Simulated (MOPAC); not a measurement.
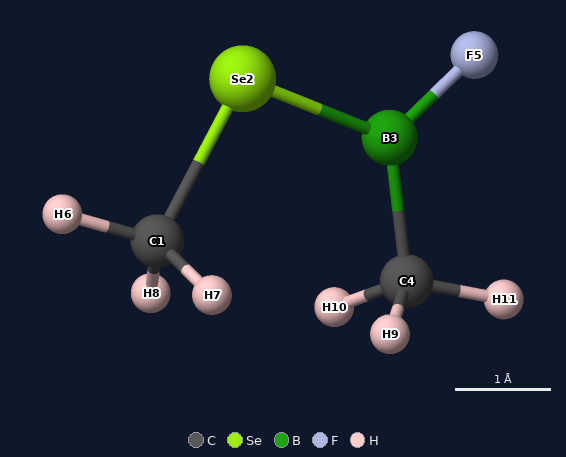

**Figure 1.** The input geometry (ball-and-stick view, seen at a tilt; atoms are numbered from 1 in the order of the input). Bond lengths as drawn: B–C 1.55 Å, B–F 1.30 Å, B–Se 1.90 Å, C–H 1.11 Å and C–Se 1.95 Å.

# Geometry relaxation of C2H6BFSe (charge +1) (part 1 of 3)

C2H6BFSe, charge +1, multiplicity 2, computed with AM1, unrestricted (MOPAC 23.2.5).

The geometry was optimised with AM1.

### Output
```
MOPAC v23.2.5
AM1 CALCULATION RESULTS

 *  AM1        - The AM1 Hamiltonian to be used
 *  DOUBLET    - SPIN STATE DEFINED AS A DOUBLET
 *  UHF        - UNRESTRICTED HARTREE-FOCK CALCULATION
 *
 *
 *
 *                 CHARGE ON SYSTEM = +1
 *
 *
 *
 *  THREADS=1  - MULTI-THREADING NOT USED
 *  CYCLES=    - DO A MAXIMUM OF 300 STEPS
 *  GNORM      - EXIT WHEN GRADIENT NORM DROPS BELOW 0.050
 *  AUX        - OUTPUT AUXILIARY INFORMATION
 *  DISP       - PRINT DISPERSION AND HYDROGEN BOND ENERGIES
DOUBLET DISP UHF GNORM=0.05 CHARGE=1 CYCLES=300 AM1 AUX(PRECISION=6) THREADS=1
 C2H6BFSe

   ATOM   CHEMICAL          X               Y               Z
  NUMBER   SYMBOL      (ANGSTROMS)     (ANGSTROMS)     (ANGSTROMS)

     1       C         -1.09551300  *  -0.26530500  *  -1.33949800  *
     2      Se         -1.72745300  *   0.21955400  *   0.44541000  *
     3       B         -0.05784100  *   0.32813400  *   1.35127600  *
     4       C          1.26285400  *   0.07920900  *   0.58489300  *
     5       F         -0.05438700  *   0.62471200  *   2.61906300  *
     6       H         -1.99469800  *  -0.18226900  *  -1.97966600  *
     7       H         -0.71461400  *  -1.30283700  *  -1.30834900  *
     8       H         -0.30876300  *   0.44705800  *  -1.64876500  *
     9       H          1.16014900  *  -0.86947800  *   0.01884500  *
    10       H          1.39939400  *   0.93193500  *  -0.11349100  *
    11       H          2.11189200  *   0.02067700  *   1.29680500  *

          CARTESIAN COORDINATES

    NO.       ATOM           X           Y           Z

     1         C         -1.0955     -0.2653     -1.3395
     2        Se         -1.7275      0.2196      0.4454
     3         B         -0.0578      0.3281      1.3513
     4         C          1.2629      0.0792      0.5849
     5         F         -0.0544      0.6247      2.6191
     6         H         -1.9947     -0.1823     -1.9797
     7         H         -0.7146     -1.3028     -1.3083
     8         H         -0.3088      0.4471     -1.6488
     9         H          1.1601     -0.8695      0.0188
    10         H          1.3994      0.9319     -0.1135
    11         H          2.1119      0.0207      1.2968

           Empirical Formula: C2 H6 Se B F  =    11 atoms

      MOLECULAR POINT GROUP   :   C1

 DOUBLET STATE CALCULATION

          UHF CALCULATION, NO. OF ALPHA ELECTRONS =   15
                           NO. OF BETA  ELECTRONS =   14

          Geometry optimization using EF

          DIAGONAL MATRIX USED AS START HESSIAN
```

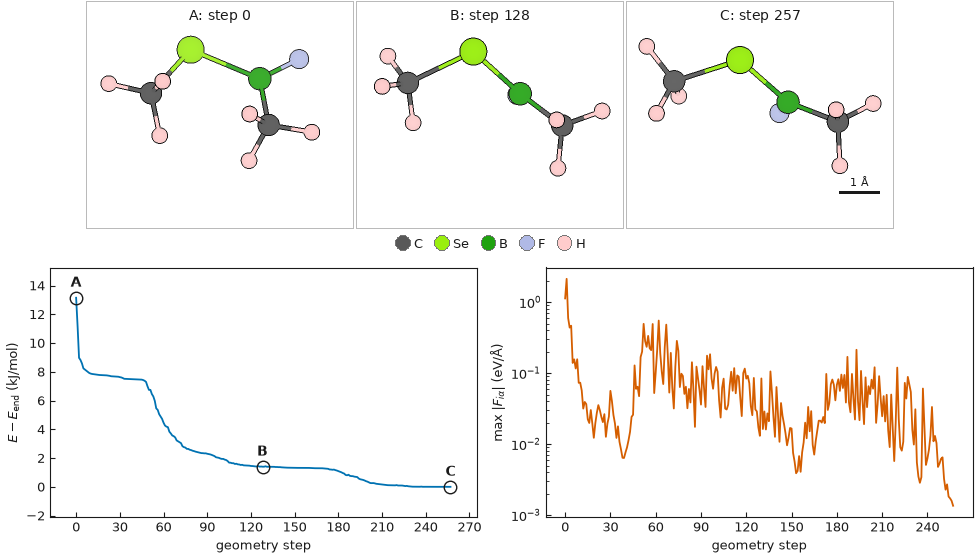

**Figure 2.** Frames of the relaxation (ball-and-stick view, seen at a tilt) above the curves, on which the letters mark them (steps are counted from 0).

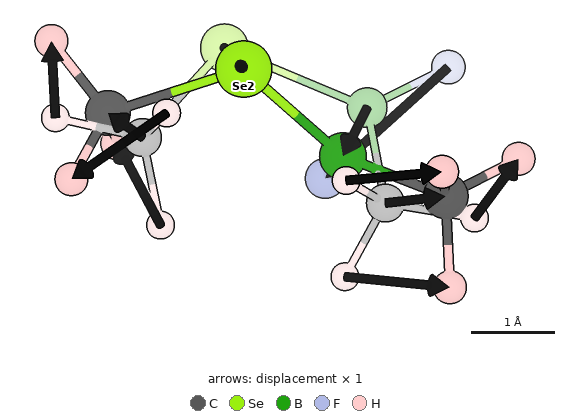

**Figure 3.** Start (faint) and end (solid) with the displacements as black arrows, at true length (ball-and-stick view, seen at a tilt). The two geometries are laid on each other by the best rigid fit. The atom that moves furthest after the best rigid fit is F5 (2.03 Å). Largest moves by element: F 2.03 Å, Se 1.74 Å, H 1.63 Å, B 0.77 Å, C 0.75 Å. Distances before and after: C1–Se2 1.955 → 1.893 Å, Se2–B3 1.903 → 1.928 Å, C1–H6 1.107 → 1.114 Å, B3–C4 1.547 → 1.540 Å. Among the angles that change: Se2–B3–C4 120.3° → 114.5°, Se2–B3–F5 118.6° → 122.9°, Se2–C1–H6 104.3° → 108.3°. Over 257 geometry steps the energy falls by 13.1 kJ/mol. The largest force component goes from 1.1 to 0.0014 eV/Å. (Atoms are counted from 1 in the order of the input.)

```
 CYCLE:     1 TIME:   0.004 TIME LEFT:  2.00D  GRAD.:    48.753 HEAT:  84.13378
 CYCLE:     2 TIME:   0.004 TIME LEFT:  2.00D  GRAD.:    72.202 HEAT:  83.66335
 CYCLE:     3 TIME:   0.004 TIME LEFT:  2.00D  GRAD.:    25.383 HEAT:  83.13529
 CYCLE:     4 TIME:   0.000 TIME LEFT:  2.00D  GRAD.:    19.942 HEAT:  83.09893
 CYCLE:     5 TIME:   0.000 TIME LEFT:  2.00D  GRAD.:    19.819 HEAT:  83.04224
 CYCLE:     6 TIME:   0.004 TIME LEFT:  2.00D  GRAD.:     8.387 HEAT:  82.95980
 CYCLE:     7 TIME:   0.000 TIME LEFT:  2.00D  GRAD.:     6.720 HEAT:  82.94055
 CYCLE:     8 TIME:   0.004 TIME LEFT:  2.00D  GRAD.:     5.799 HEAT:  82.92152
 CYCLE:     9 TIME:   0.000 TIME LEFT:  2.00D  GRAD.:     5.258 HEAT:  82.90046
 CYCLE:    10 TIME:   0.000 TIME LEFT:  2.00D  GRAD.:     3.189 HEAT:  82.88324
[... 238 lines of further cycles ...]
 CYCLE:   249 TIME:   0.004 TIME LEFT:  2.00D  GRAD.:     0.301 HEAT:  80.99114
 CYCLE:   250 TIME:   0.000 TIME LEFT:  2.00D  GRAD.:     0.268 HEAT:  80.99118
 CYCLE:   251 TIME:   0.000 TIME LEFT:  2.00D  GRAD.:     0.275 HEAT:  80.99124
 CYCLE:   252 TIME:   0.004 TIME LEFT:  2.00D  GRAD.:     0.153 HEAT:  80.99118
 CYCLE:   253 TIME:   0.000 TIME LEFT:  2.00D  GRAD.:     0.123 HEAT:  80.99118
 CYCLE:   254 TIME:   0.000 TIME LEFT:  2.00D  GRAD.:     0.116 HEAT:  80.99117
 CYCLE:   255 TIME:   0.004 TIME LEFT:  2.00D  GRAD.:     0.087 HEAT:  80.99117
 CYCLE:   256 TIME:   0.000 TIME LEFT:  2.00D  GRAD.:     0.084 HEAT:  80.99117
 CYCLE:   257 TIME:   0.000 TIME LEFT:  2.00D  GRAD.:     0.070 HEAT:  80.99117
 CYCLE:   258 TIME:   0.004 TIME LEFT:  2.00D  GRAD.:     0.066 HEAT:  80.99117

 HEAT OF FORMATION IS ESSENTIALLY STATIONARY

 -------------------------------------------------------------------------------
 DOUBLET DISP UHF GNORM=0.05 CHARGE=1 CYCLES=300 AM1 AUX(PRECISION=6) THREADS=1
 C2H6BFSe

     GEOMETRY OPTIMISED USING EIGENVECTOR FOLLOWING (EF).
     SCF FIELD WAS ACHIEVED

                              AM1 CALCULATION

          FINAL HEAT OF FORMATION =         80.99117 KCAL/MOL =     338.86707 KJ/MOL

          TOTAL ENERGY            =     -23832.31488 KCAL/MOL = ELECTRONIC ENERGY + CORE-CORE REPULSION
          ENERGY OF ATOMS         =      23913.30606 KCAL/MOL
                              SUM =         80.99117 KCAL/MOL
          DISPERSION ENERGY       =          0.00000 KCAL/MOL
                              SUM =         80.99117 KCAL/MOL = FINAL HEAT OF FORMATION

          TOTAL ENERGY            =      -1033.46699 EV
          ELECTRONIC ENERGY       =      -3029.09585 EV
          CORE-CORE REPULSION     =       1995.62886 EV
          COSMO AREA              =        129.41 SQUARE ANGSTROMS
          COSMO VOLUME            =        118.16 CUBIC ANGSTROMS

          GRADIENT NORM           =          0.06619          =       0.01996 PER ATOM
          IONIZATION POTENTIAL    =         13.809757 EV
          ALPHA SOMO LUMO (EV)    =        -13.810 -5.234
          BETA  SOMO LUMO (EV)    =        -14.256 -7.425
          NO. OF ALPHA ELECTRONS  =         15
          NO. OF BETA  ELECTRONS  =         14
          MOLECULAR WEIGHT        =        138.8378         POINT GROUP:  C1

          MOLECULAR DIMENSIONS (Angstroms)

            Atom       Atom       Distance
            H    11    H     6     5.86831
            H     9    F     5     3.11274
           Se     2    H    10     1.89291

          SCF CALCULATIONS        =        305

          WALL-CLOCK TIME         =      0.395 SECONDS
          COMPUTATION TIME        =      0.388 SECONDS

   ATOM   CHEMICAL          X               Y               Z
  NUMBER   SYMBOL      (ANGSTROMS)     (ANGSTROMS)     (ANGSTROMS)

     1       C         -1.89233178  *   0.63922252  *  -1.03266945  *
     2      Se         -1.27473922  *  -0.63277828  *   0.22652202  *
     3       B          0.14246379  *   0.37759470  *   1.05646343  *
     4       C          1.35393748  *  -0.46594694  *   1.49616569  *
     5       F          0.07772057  *   1.65800471  *   1.24098886  *
     6       H         -2.99488902  *   0.52002815  *  -1.13778851  *
     7       H         -1.41675287  *   0.43851947  *  -2.02065122  *
     8       H         -1.65975529  *   1.68110953  *  -0.72061944  *
     9       H          1.22429601  *  -1.52436268  *   1.19380412  *
    10       H          2.26618804  *  -0.03209673  *   1.02678053  *
    11       H          1.43398879  *  -0.38277887  *   2.60480278  *

                             CARTESIAN COORDINATES

   1    C       -1.892331784     0.639222521    -1.032669448
   2   Se       -1.274739220    -0.632778282     0.226522022
   3    B        0.142463787     0.377594700     1.056463430
   4    C        1.353937482    -0.465946943     1.496165692
   5    F        0.077720575     1.658004709     1.240988865
   6    H       -2.994889019     0.520028151    -1.137788506
   7    H       -1.416752872     0.438519468    -2.020651221
   8    H       -1.659755288     1.681109534    -0.720619441
   9    H        1.224296011    -1.524362676     1.193804116
  10    H        2.266188040    -0.032096733     1.026780526
  11    H        1.433988791    -0.382778869     2.604802781

           Empirical Formula: C2 H6 Se B F  =    11 atoms

      MOLECULAR POINT GROUP   :   C1

          ALPHA EIGENVALUES
 -55.38462 -34.49644 -33.72613 -26.30998 -23.95976 -21.16937 -20.82414 -19.61843
 -18.74455 -18.46773 -17.64594 -17.56775 -16.43418 -14.63165 -13.80976  -5.23360
  -4.58290  -3.34973  -0.51809  -0.47598  -0.42547   0.25627   0.28605   0.41497
   0.90254   1.77151

           BETA EIGENVALUES
 -55.37860 -34.49613 -33.57087 -25.46929 -22.07913 -20.73985 -20.57679 -19.38366
 -18.55846 -18.44162 -17.61637 -17.56639 -15.88951 -14.25585  -7.42502  -4.87400
  -4.29387  -3.23737  -0.50377  -0.47339  -0.41729   0.24313   0.27490   0.40615
   0.89691   1.72425

              NET ATOMIC CHARGES AND DIPOLE CONTRIBUTIONS

  ATOM NO.   TYPE          CHARGE      No. of ELECS.   s-Pop       p-Pop
    1          C          -0.537108        4.5371     1.29230     3.24481
    2         Se           1.104832        4.8952     1.94243     2.95274
    3          B           0.031211        2.9688     1.25892     1.70987
    4          C          -0.339708        4.3397     1.24422     3.09549
    5          F          -0.078094        7.0781     1.87218     5.20591
    6          H           0.146748        0.8533     0.85325
    7          H           0.146549        0.8535     0.85345
    8          H           0.140430        0.8596     0.85957
    9          H           0.098829        0.9012     0.90117
   10          H           0.142543        0.8575     0.85746
   11          H           0.143769        0.8562     0.85623
 DIPOLE           X         Y         Z       TOTAL
 POINT-CHG.    -1.563    -3.612    -0.579     3.978
 HYBRID         0.418     1.556    -0.305     1.640
 SUM           -1.145    -2.056    -0.885     2.514

          ATOMIC ORBITAL ELECTRON POPULATIONS

     Atom    s        px        py        pz
    1  C   1.29230   1.09437   1.07636   1.07408
    2 Se   1.94243   0.98595   0.99652   0.97027
    3  B   1.25892   0.68186   0.63867   0.38934
    4  C   1.24422   1.01844   1.01818   1.05886
    5  F   1.87218   1.90538   1.49534   1.80519
    6  H   0.85325
    7  H   0.85345
    8  H   0.85957
    9  H   0.90117
   10  H   0.85746
   11  H   0.85623

                    (SZ)    =    0.500000
                    (S**2)  =    0.766876

          ATOMIC ORBITAL SPIN POPULATIONS

    Atom   Total    s     px     py     pz
         Atomic
    1  C -0.0690 -0.007 -0.007 -0.022 -0.033
    2 Se  1.0830  0.021  0.478  0.140  0.444
    3  B -0.0486 -0.014 -0.032 -0.003 -0.001
    4  C -0.0200 -0.002 -0.014 -0.004 -0.000
    5  F  0.0019  0.000 -0.003 -0.000  0.006
    6  H  0.0145  0.014
    7  H  0.0269  0.027
    8  H  0.0074  0.007
    9  H  0.0011  0.001
   10  H -0.0011 -0.001
   11  H  0.0039  0.004

 *                    *
 * JOB ENDED NORMALLY *
 *                    *

 TOTAL JOB TIME:             0.40 SECONDS

 == MOPAC DONE ==
```

### Trajectory as extended XYZ (Å, eV, eV/Å), 43 of the 258 frames kept, from step=0 to step=257
```
11
Properties=species:S:1:pos:R:3:forces:R:3 step=0 energy=3.64839
C    -1.0955   -0.2653   -1.3395   -0.4551   0.3651   1.1319
Se   -1.7275    0.2196    0.4454   -0.4855  -0.2344  -0.9888
B    -0.0578    0.3281    1.3513    0.8441   0.1162   0.6611
C     1.2629    0.0792    0.5849   -0.2717   0.0145   0.1203
F    -0.0544    0.6247    2.6191    0.0026  -0.1027  -0.4302
H    -1.9947   -0.1823   -1.9797    0.0009  -0.0523  -0.2192
H    -0.7146   -1.3028   -1.3083    0.0769  -0.1081  -0.1124
H    -0.3088    0.4471   -1.6488    0.1159  -0.0110  -0.1438
H     1.1601   -0.8695    0.0188    0.0453  -0.0420  -0.0266
H     1.3994    0.9319   -0.1135    0.0575   0.0513  -0.0266
H     2.1119    0.0207    1.2968    0.0692   0.0035   0.0343
11
Properties=species:S:1:pos:R:3:forces:R:3 step=6 energy=3.59664
C    -1.1100   -0.2519   -1.3010   -0.0188  -0.0132   0.0748
Se   -1.7350    0.2144    0.4273   -0.1066  -0.0096  -0.0070
B    -0.0410    0.3293    1.3571   -0.0179   0.0344   0.1568
C     1.2673    0.0780    0.5868    0.0678   0.0123  -0.0169
F    -0.0506    0.6258    2.6205   -0.0211  -0.0312  -0.1526
H    -1.9840   -0.1870   -1.9859   -0.0026  -0.0018  -0.0673
H    -0.7140   -1.2937   -1.3097   -0.0190   0.0267   0.0189
H    -0.3086    0.4375   -1.6469    0.0001   0.0046   0.0041
H     1.1649   -0.8700    0.0183    0.0388  -0.0225  -0.0083
H     1.4046    0.9329   -0.1120    0.0447   0.0052   0.0056
H     2.1205    0.0198    1.2969    0.0347  -0.0048  -0.0081
11
Properties=species:S:1:pos:R:3:forces:R:3 step=12 energy=3.59330
C    -1.1131   -0.2495   -1.2935   -0.0236   0.0235   0.0127
Se   -1.7456    0.2147    0.4301    0.0020  -0.0051  -0.0049
B    -0.0380    0.3263    1.3473   -0.0262   0.0103   0.0265
C     1.2797    0.0779    0.5876    0.0159  -0.0267  -0.0136
F    -0.0542    0.6245    2.6090    0.0023   0.0001   0.0001
H    -1.9688   -0.1886   -2.0028   -0.0097   0.0040   0.0028
H    -0.7167   -1.2896   -1.2891    0.0076  -0.0277  -0.0060
H    -0.3066    0.4409   -1.6266    0.0096  -0.0039  -0.0032
H     1.1844   -0.8696    0.0162    0.0216  -0.0053  -0.0098
H     1.4251    0.9344   -0.1058    0.0226   0.0318  -0.0276
H     2.1337    0.0175    1.2978   -0.0221  -0.0011   0.0230
11
Properties=species:S:1:pos:R:3:forces:R:3 step=18 energy=3.59262
C    -1.1156   -0.2495   -1.2917    0.0094  -0.0041  -0.0036
Se   -1.7480    0.2142    0.4310    0.0026  -0.0080  -0.0117
B    -0.0385    0.3264    1.3431   -0.0049  -0.0004   0.0037
C     1.2826    0.0784    0.5871    0.0066   0.0016   0.0017
F    -0.0532    0.6244    2.6051   -0.0013   0.0049   0.0054
H    -1.9702   -0.1837   -2.0019   -0.0019  -0.0005   0.0014
H    -0.7201   -1.2913   -1.2897   -0.0197  -0.0011  -0.0012
H    -0.3039    0.4366   -1.6223   -0.0052   0.0015  -0.0017
H     1.1988   -0.8671    0.0108   -0.0039   0.0028  -0.0007
H     1.4396    0.9375   -0.1023    0.0060   0.0054   0.0046
H     2.1235    0.0157    1.3126    0.0123  -0.0023   0.0021
11
Properties=species:S:1:pos:R:3:forces:R:3 step=24 energy=3.59181
C    -1.1315   -0.2528   -1.3003   -0.0022  -0.0166   0.0007
Se   -1.7433    0.2072    0.4305   -0.0150  -0.0109  -0.0005
B    -0.0334    0.3279    1.3427   -0.0108   0.0044   0.0086
C     1.2942    0.0814    0.5980   -0.0015   0.0038  -0.0033
F    -0.0567    0.6358    2.6026    0.0030  -0.0011  -0.0110
H    -1.9891   -0.1621   -2.0047   -0.0048   0.0133   0.0107
H    -0.7654   -1.3053   -1.3127    0.0093   0.0118   0.0099
H    -0.3087    0.4192   -1.6297    0.0242  -0.0060  -0.0044
H     1.2078   -0.8425   -0.0115   -0.0107   0.0038  -0.0043
H     1.4721    0.9623   -0.0585    0.0047   0.0022  -0.0019
H     2.1234   -0.0154    1.3336    0.0039  -0.0047  -0.0046
```

Hardware used: one thread of Intel Xeon 6975P-C (Granite Rapids). The host was shared with other jobs.
